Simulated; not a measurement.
**Run report: CdPt, geometry relaxation (part 1 of 2)**

CdPt (F-43m, 2 atoms in the cell), computed with DFT PBE, scalar-relativistic, plane waves, PAW, no spin polarisation.

The structure was made by swapping elements on the sites of another compound; it need not be a known phase. It belongs to a series of runs on one base structure; here: zinc blende type (F-43m, No. 216). Figures and captions count atoms from 1; the log counts them from 0 in places.

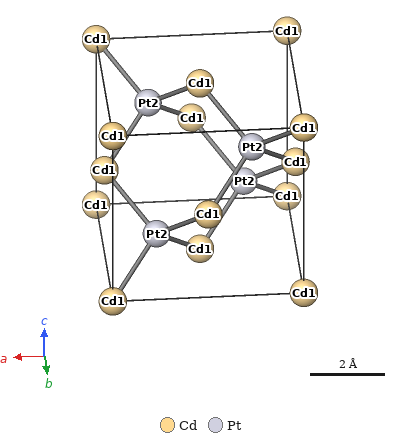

**Figure 1.** The input geometry (ball-and-stick view of the cell 4 times as large as that of the calculation, set on its symmetry axes, seen at an oblique angle; atoms are numbered from 1 in the order of the input). Near neighbours in the crystal (not all of them lie inside the picture): Cd has 4 Pt at 2.28 Å; Pt has 4 Cd at 2.28 Å.

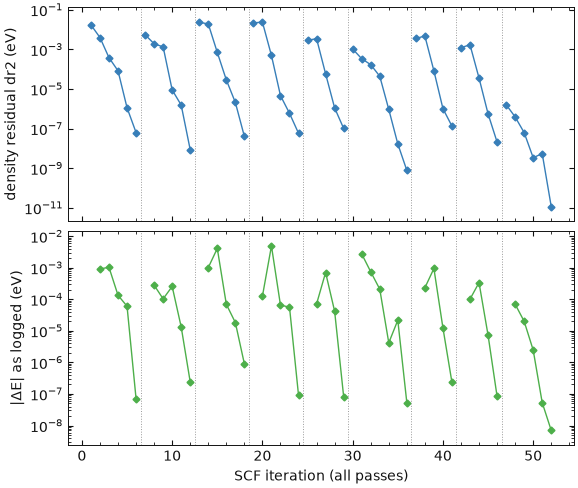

**Figure 2.** Convergence of the self-consistent field: density residual dr2 and size of the energy change against the SCF iteration. The dotted lines part the SCF passes of the relaxation: geometry steps, rejected trials and re-solves on a re-selected basis. The 9 passes take 5 to 7 iterations each, 52 in all.

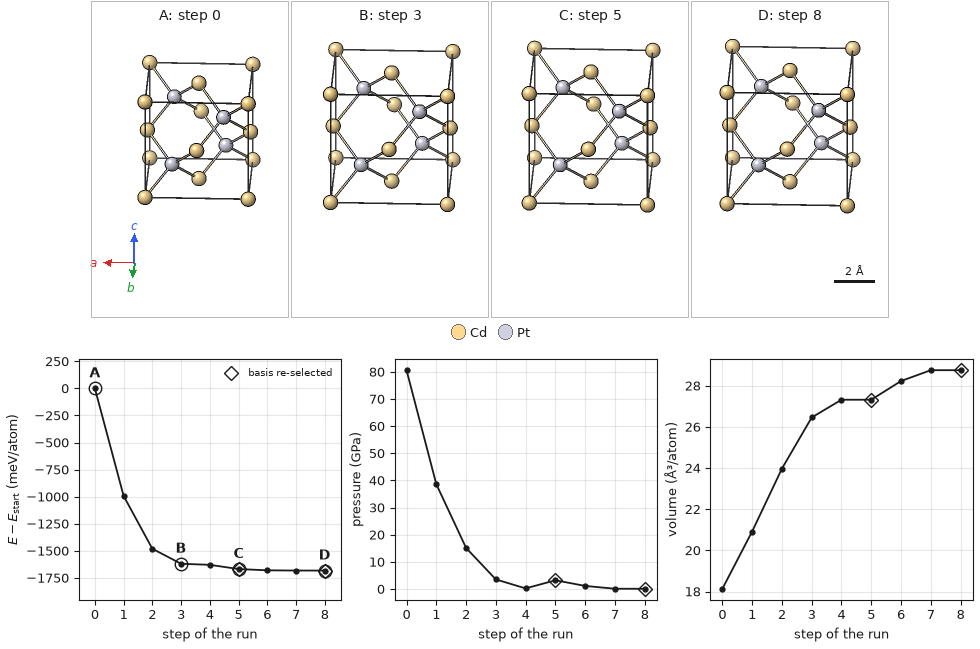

**Figure 3.** Frames of the relaxation (ball-and-stick view of the cell 4 times as large as that of the calculation, set on its symmetry axes, seen at an oblique angle) above the curves, on which the letters mark them (the first geometry is step 0 here and step 1 in the log).

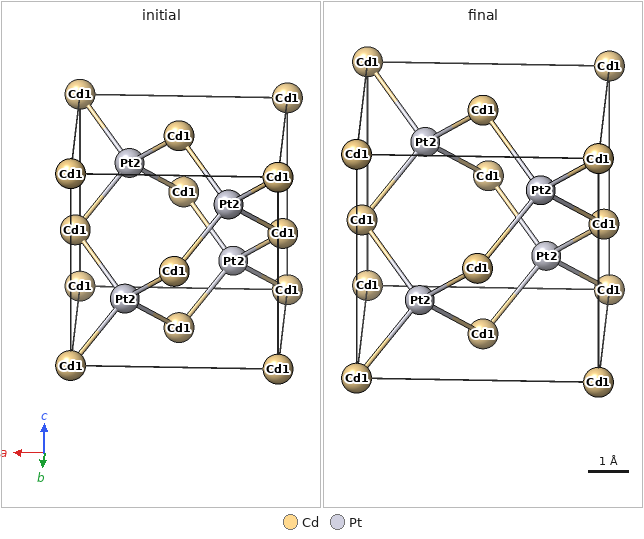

**Figure 4.** Before (left) and after (right) the relaxation, at one scale (ball-and-stick view of the cell 4 times as large as that of the calculation, set on its symmetry axes, seen at an oblique angle). Over 6 geometry steps the energy falls by 1682 meV per atom. All forces vanish by symmetry, so only the cell relaxes. Pressure: 80.62 GPa at the start and 0.09 GPa at the end. 1 further SCF at an unchanged geometry re-selected the plane-wave basis for the new cell. No atom moves by more than 0.005 Å relative to the cell. Cell: a = b = c 5.254 → 6.127 Å (+16.6 %). Volume +58.6 %. Among the contacts that change: Cd1–Pt2 2.275 → 2.653 Å. The space group stays F-43m (No. 216). The energy change given includes the shifts at the re-selections in mid-walk, which come without any move. A last SCF at the same geometry on a re-selected plane-wave basis shifts the energy by −0.4 meV per atom. (Atoms are counted from 1 in the order of the input.)

The input that produced these results follows, with the program's output.

### The input
```yaml
crystal:
  lattice:
    - [0.0, 2.6271819922, 2.6271819922]
    - [2.6271819922, 0.0, 2.6271819922]
    - [2.6271819922, 2.6271819922, 0.0]
  atoms:
    - { symbol: Cd, position: [0.0, 0.0, 0.0] }
    - { symbol: Pt, position: [0.75, 0.75, 0.75] }
basis:
  ecutwfc: 420
kpoints:
  mp_grid: { grid: [6, 6, 6] }
hamiltonian:
  xc: pbe
scf:
  occupations: { method: gaussian, width: 0.1 }
  lower_state_search: "off"
output:
  forces: true
  stress: true
  eigenvalues: true
relax:
  adjacent_minimum: "off"
  f_tol: 0.04
  max_steps: 70
  cell: { stress_tol: 0.4 }
```

Run as:
```bash
dft run input.yaml --threads 1 --pin off --max-ram 2560MiB --backend cpu --events-out ev --progress --plain --runs-dir out
```

### Log
```
Engine: dft, aarch64-unknown-linux-gnu
Pseudopotentials: kind: paw
Pseudopotential: Cd, paw, valence charge 20, recommended cutoff 420 eV (normal), Cd.paw
Pseudopotential: Pt, paw, valence charge 18, recommended cutoff 420 eV (normal), Pt.paw
Functional definition: PBE
  parameter kappa = 0.804
  parameter beta = 0.06672455060314922
  exchange = pbe_x(kappa = kappa, mu = beta*pi^2/3)
  correlation = pbe_c(beta = beta)
Crystal: 2 atoms, lattice volume = 36.266 Å³
Basis set: ecut = 420 eV, 725 PW (Γ), exchange–correlation on 50×50×50 points (8 copies of the dense FFT grid, shifted against one another)
Bands: 23, of which v1, the nominal top of the filled ones, is band 19 counted from 1 (18 counted from 0)
Symmetry: 24 space group operations
Space group: F-43m (ITA 216), of the structure as read, at distance tolerance 3.3e-5 Å
k-points: 16 of 216 (time reversal used)
Non-local potential: Cd, projectors of the file, l = 0: 3, l = 1: 2, l = 2: 2, l = 3: 1
Non-local potential: Pt, projectors of the file, l = 0: 3, l = 1: 2, l = 2: 2, l = 3: 1
PAW form: soft (Blöchl's): semilocal exchange-correlation on the pseudo side does not see the compensation charge
PAW one-centre angular grid: Cd, 590 points (default); XC on 64 Gauss nodes
PAW one-centre angular grid: Pt, 590 points (default); XC on 64 Gauss nodes
Initial density: superposition of atomic densities (neutral atoms: chi_scale 0, normalization atom), corrected by the library's trained network
Initial wavefunctions: pseudopotential atomic-orbital guess
Functional: x = pbe(κ = 0.804, μ = 0.2195149727645171), c = pbe(β = 0.06672455060314922)
SCF iter   1: F=—  HF=-20772.950922 eV  |F-HF|=—  |Δ(HF+E_count)|=         —  Δρ=5.86e-3  dr2=1.72e-2  ethr=1.77e-3  ⟨swp⟩=5.7  Hψ=1577  notcnv=0
preconditioner: auto → none  [insulator: Δε(μ)=0.212 eV  Ē_g=12.066 eV  σ=0.100 eV  W_gap=0.65  n_scr=14 (ndim 8)  ℏωp=28.9 eV  f_vac=0.014  D(μ)=0.62/eV (n_scr^D=0)  ε∞_Penn≈6.7]
SCF iter   2: F=—  HF=-20772.950005 eV  |F-HF|=—  |Δ(HF+E_count)|=   9.17e-4  Δρ=3.38e-3  dr2=3.96e-3  ethr=4.52e-5  ⟨swp⟩=2.0  Hψ=688  notcnv=0
SCF iter   3: F=—  HF=-20772.948970 eV  |F-HF|=—  |Δ(HF+E_count)|=   1.03e-3  Δρ=9.90e-4  dr2=3.80e-4  ethr=1.04e-5  ⟨swp⟩=2.1  Hψ=530  notcnv=0
SCF iter   4: F=—  HF=-20772.948836 eV  |F-HF|=—  |Δ(HF+E_count)|=   1.34e-4  Δρ=5.09e-4  dr2=8.28e-5  ethr=9.99e-7  ⟨swp⟩=2.0  Hψ=545  notcnv=0
SCF iter   5: F=—  HF=-20772.948775 eV  |F-HF|=—  |Δ(HF+E_count)|=   6.03e-5  Δρ=8.55e-5  dr2=1.13e-6  ethr=2.18e-7  ⟨swp⟩=2.0  Hψ=534  notcnv=0
SCF iter   6: F=-20772.948775 eV  HF=-20772.948775 eV  |F-HF|=7.90e-9  |Δ(HF+E_count)|=   7.09e-8  Δρ=1.79e-5  dr2=6.32e-8  ethr=2.63e-10  ⟨swp⟩=3.0  Hψ=1587  notcnv=0
SCF 1 converged in 6 iterations: F = -20772.948775 eV  dr2 = 6.32e-8
  greatest PAW one-centre occupation: 1.000 electrons in one spin orbital (limit 2), on the Cd atom at site 0 (counted from 0), in its partial waves of l = 0
relax step   1: F+E_penalty+E_count = -20772.94877541 eV  Δ(F+E_penalty+E_count) = +0.000e0 eV  max|allowed force component| = 3.793e-16 eV/Å  Δτ_max = 0.0000 Å  P = +80.623 GPa  Ω = 36.266 Å³  (6 SCF iters, dr2 threshold 1.00e-7 eV, accepted)
Crystal: 2 atoms, lattice volume = 41.833 Å³
Basis set: ecut = 420 eV, 869 PW (Γ), exchange–correlation on 50×50×50 points (8 copies of the dense FFT grid, shifted against one another)
Initial density: handed on by an earlier stage of this run
Initial wavefunctions: those handed on with the density
iter 1 solved again at ethr=1.41e-5 eV; its pass at ethr=3.10e-3 eV (dr2=5.36e-3 eV) is discarded
SCF iter   1: F=—  HF=-20774.934770 eV  |F-HF|=—  |Δ(HF+E_count)|=         —  Δρ=4.91e-3  dr2=5.46e-3  ethr=1.41e-5  ⟨swp⟩=1.3  Hψ=2179  notcnv=0
preconditioner: auto → none  [insulator: Δε(μ)=0.336 eV  Ē_g=11.020 eV  σ=0.100 eV  W_gap=0.71  n_scr=14 (ndim 8)  ℏωp=26.9 eV  f_vac=0.051  D(μ)=0.64/eV (n_scr^D=0)  ε∞_Penn≈7.0]
SCF iter   2: F=—  HF=-20774.934491 eV  |F-HF|=—  |Δ(HF+E_count)|=   2.80e-4  Δρ=2.83e-3  dr2=1.92e-3  ethr=1.41e-5  ⟨swp⟩=2.0  Hψ=465  notcnv=0
SCF iter   3: F=—  HF=-20774.934594 eV  |F-HF|=—  |Δ(HF+E_count)|=   1.03e-4  Δρ=1.56e-3  dr2=1.33e-3  ethr=5.06e-6  ⟨swp⟩=2.0  Hψ=597  notcnv=0
SCF iter   4: F=—  HF=-20774.934338 eV  |F-HF|=—  |Δ(HF+E_count)|=   2.55e-4  Δρ=1.76e-4  dr2=8.96e-6  ethr=3.50e-6  ⟨swp⟩=2.0  Hψ=465  notcnv=0
SCF iter   5: F=—  HF=-20774.934352 eV  |F-HF|=—  |Δ(HF+E_count)|=   1.33e-5  Δρ=6.92e-5  dr2=1.54e-6  ethr=2.36e-8  ⟨swp⟩=2.1  Hψ=563  notcnv=0
SCF iter   6: F=-20774.934352 eV  HF=-20774.934352 eV  |F-HF|=8.99e-9  |Δ(HF+E_count)|=   2.40e-7  Δρ=6.65e-6  dr2=8.56e-9  ethr=5.26e-10  ⟨swp⟩=2.9  Hψ=1514  notcnv=0
SCF 2 converged in 6 iterations: F = -20774.934352 eV  dr2 = 8.56e-9
relax step   2: F+E_penalty+E_count = -20774.93435200 eV  Δ(F+E_penalty+E_count) = -1.986e0 eV  max|allowed force component| = 2.591e-16 eV/Å  Δτ_max = 0.0000 Å  P = +38.632 GPa  Ω = 41.833 Å³  energy of the carried Pulay correction = -2.923e-3 eV  (6 SCF iters, dr2 threshold 2.00e-7 eV, accepted)
Crystal: 2 atoms, lattice volume = 47.942 Å³
Basis set: ecut = 420 eV, 941 PW (Γ), exchange–correlation on 50×50×50 points (8 copies of the dense FFT grid, shifted against one another)
iter 1 solved again at ethr=5.91e-5 eV; its pass at ethr=3.10e-3 eV (dr2=2.24e-2 eV) is discarded
SCF iter   1: F=—  HF=-20775.915020 eV  |F-HF|=—  |Δ(HF+E_count)|=         —  Δρ=6.19e-3  dr2=2.31e-2  ethr=5.91e-5  ⟨swp⟩=1.0  Hψ=2170  notcnv=0
preconditioner: auto → none  [insulator: Δε(μ)=0.226 eV  Ē_g=10.191 eV  σ=0.100 eV  W_gap=0.88  n_scr=14 (ndim 8)  ℏωp=25.2 eV  f_vac=0.101  D(μ)=0.29/eV (n_scr^D=0)  ε∞_Penn≈7.1]
SCF iter   2: F=—  HF=-20775.914013 eV  |F-HF|=—  |Δ(HF+E_count)|=   1.01e-3  Δρ=5.81e-3  dr2=1.93e-2  ethr=5.91e-5  ⟨swp⟩=2.0  Hψ=511  notcnv=0
SCF iter   3: F=—  HF=-20775.909933 eV  |F-HF|=—  |Δ(HF+E_count)|=   4.08e-3  Δρ=1.84e-3  dr2=7.01e-4  ethr=5.08e-5  ⟨swp⟩=2.0  Hψ=540  notcnv=0
SCF iter   4: F=—  HF=-20775.909864 eV  |F-HF|=—  |Δ(HF+E_count)|=   6.96e-5  Δρ=3.11e-4  dr2=2.87e-5  ethr=1.85e-6  ⟨swp⟩=2.9  Hψ=660  notcnv=0
SCF iter   5: F=—  HF=-20775.909882 eV  |F-HF|=—  |Δ(HF+E_count)|=   1.83e-5  Δρ=7.91e-5  dr2=2.09e-6  ethr=7.56e-8  ⟨swp⟩=2.3  Hψ=559  notcnv=0
SCF iter   6: F=-20775.909883 eV  HF=-20775.909883 eV  |F-HF|=5.89e-9  |Δ(HF+E_count)|=   9.01e-7  Δρ=9.87e-6  dr2=4.04e-8  ethr=5.26e-10  ⟨swp⟩=3.5  Hψ=1704  notcnv=0
SCF 3 converged in 6 iterations: F = -20775.909883 eV  dr2 = 4.04e-8
relax step   3: F+E_penalty+E_count = -20775.90988299 eV  Δ(F+E_penalty+E_count) = -9.755e-1 eV  max|allowed force component| = 1.781e-16 eV/Å  Δτ_max = 0.0000 Å  P = +15.151 GPa  Ω = 47.942 Å³  energy of the carried Pulay correction = -5.690e-3 eV  (6 SCF iters, dr2 threshold 2.00e-7 eV, accepted)
Crystal: 2 atoms, lattice volume = 52.914 Å³
Basis set: ecut = 420 eV, 1037 PW (Γ), exchange–correlation on 50×50×50 points (8 copies of the dense FFT grid, shifted against one another)
iter 1 solved again at ethr=5.31e-5 eV; its pass at ethr=3.10e-3 eV (dr2=2.02e-2 eV) is discarded
SCF iter   1: F=—  HF=-20776.192269 eV  |F-HF|=—  |Δ(HF+E_count)|=         —  Δρ=5.46e-3  dr2=2.17e-2  ethr=5.31e-5  ⟨swp⟩=1.8  Hψ=1935  notcnv=0
preconditioner: auto → none  [insulator: Δε(μ)=0.341 eV  Ē_g=9.671 eV  σ=0.100 eV  W_gap=0.92  n_scr=14 (ndim 8)  ℏωp=23.9 eV  f_vac=0.144  D(μ)=0.25/eV (n_scr^D=0)  ε∞_Penn≈7.1]
SCF iter   2: F=—  HF=-20776.192394 eV  |F-HF|=—  |Δ(HF+E_count)|=   1.25e-4  Δρ=5.71e-3  dr2=2.38e-2  ethr=5.31e-5  ⟨swp⟩=2.1  Hψ=526  notcnv=0
SCF iter   3: F=—  HF=-20776.187499 eV  |F-HF|=—  |Δ(HF+E_count)|=   4.89e-3  Δρ=1.55e-3  dr2=4.91e-4  ethr=5.31e-5  ⟨swp⟩=2.0  Hψ=544  notcnv=0
SCF iter   4: F=—  HF=-20776.187434 eV  |F-HF|=—  |Δ(HF+E_count)|=   6.52e-5  Δρ=1.27e-4  dr2=4.63e-6  ethr=1.29e-6  ⟨swp⟩=2.0  Hψ=604  notcnv=0
SCF iter   5: F=—  HF=-20776.187490 eV  |F-HF|=—  |Δ(HF+E_count)|=   5.64e-5  Δρ=3.77e-5  dr2=5.91e-7  ethr=1.22e-8  ⟨swp⟩=2.0  Hψ=597  notcnv=0
SCF iter   6: F=-20776.187490 eV  HF=-20776.187490 eV  |F-HF|=3.60e-8  |Δ(HF+E_count)|=   9.13e-8  Δρ=1.18e-5  dr2=5.83e-8  ethr=5.26e-10  ⟨swp⟩=5.0  Hψ=1596  notcnv=0
SCF 4 converged in 6 iterations: F = -20776.187490 eV  dr2 = 5.83e-8
relax step   4: F+E_penalty+E_count = -20776.18749033 eV  Δ(F+E_penalty+E_count) = -2.776e-1 eV  max|allowed force component| = 1.665e-16 eV/Å  Δτ_max = 0.0000 Å  P = +3.539 GPa  Ω = 52.914 Å³  energy of the carried Pulay correction = -7.669e-3 eV  (6 SCF iters, dr2 threshold 2.00e-7 eV, accepted)
Crystal: 2 atoms, lattice volume = 54.640 Å³
Basis set: ecut = 420 eV, 1067 PW (Γ), exchange–correlation on 50×50×50 points (8 copies of the dense FFT grid, shifted against one another)
iter 1 solved again at ethr=7.28e-6 eV; its pass at ethr=3.10e-3 eV (dr2=2.77e-3 eV) is discarded
SCF iter   1: F=—  HF=-20776.207563 eV  |F-HF|=—  |Δ(HF+E_count)|=         —  Δρ=1.98e-3  dr2=2.88e-3  ethr=7.28e-6  ⟨swp⟩=1.5  Hψ=1815  notcnv=0
preconditioner: auto → none  [insulator: Δε(μ)=0.328 eV  Ē_g=9.512 eV  σ=0.100 eV  W_gap=0.93  n_scr=14 (ndim 8)  ℏωp=23.6 eV  f_vac=0.158  D(μ)=0.26/eV (n_scr^D=0)  ε∞_Penn≈7.1]
SCF iter   2: F=—  HF=-20776.207634 eV  |F-HF|=—  |Δ(HF+E_count)|=   7.12e-5  Δρ=2.10e-3  dr2=3.45e-3  ethr=7.28e-6  ⟨swp⟩=3.0  Hψ=602  notcnv=0
SCF iter   3: F=—  HF=-20776.206929 eV  |F-HF|=—  |Δ(HF+E_count)|=   7.05e-4  Δρ=5.53e-4  dr2=5.84e-5  ethr=7.28e-6  ⟨swp⟩=2.0  Hψ=464  notcnv=0
SCF iter   4: F=—  HF=-20776.206971 eV  |F-HF|=—  |Δ(HF+E_count)|=   4.19e-5  Δρ=5.48e-5  dr2=1.11e-6  ethr=1.54e-7  ⟨swp⟩=2.2  Hψ=617  notcnv=0
SCF iter   5: F=-20776.206971 eV  HF=-20776.206971 eV  |F-HF|=3.58e-8  |Δ(HF+E_count)|=   8.26e-8  Δρ=1.70e-5  dr2=1.02e-7  ethr=5.26e-10  ⟨swp⟩=5.0  Hψ=1593  notcnv=0
SCF 5 converged in 5 iterations: F = -20776.206971 eV  dr2 = 1.02e-7
relax step   5: F+E_penalty+E_count = -20776.20697088 eV  Δ(F+E_penalty+E_count) = -1.948e-2 eV  max|allowed force component| = 1.295e-16 eV/Å  Δτ_max = 0.0000 Å  P = +0.236 GPa  Ω = 54.640 Å³  energy of the carried Pulay correction = -8.306e-3 eV  (5 SCF iters, dr2 threshold 2.00e-7 eV, accepted)
Basis set: ecut = 420 eV, 1067 PW (Γ), exchange–correlation on 60×60×60 points (8 copies of the dense FFT grid, shifted against one another)
Initial wavefunctions: pseudopotential atomic-orbital guess (no wavefunctions were taken with the density)
iter 1 solved again at ethr=3.32e-6 eV; its pass at ethr=3.10e-3 eV (dr2=1.26e-3 eV) is discarded
```

Time and hardware: the PBE cell relaxation behind this (2 atoms in its input) took 15 s of wall time on one thread of Arm Neoverse V1, with a peak memory of 0.32 GiB. The host was shared, so the time is rough. The program was a development build.
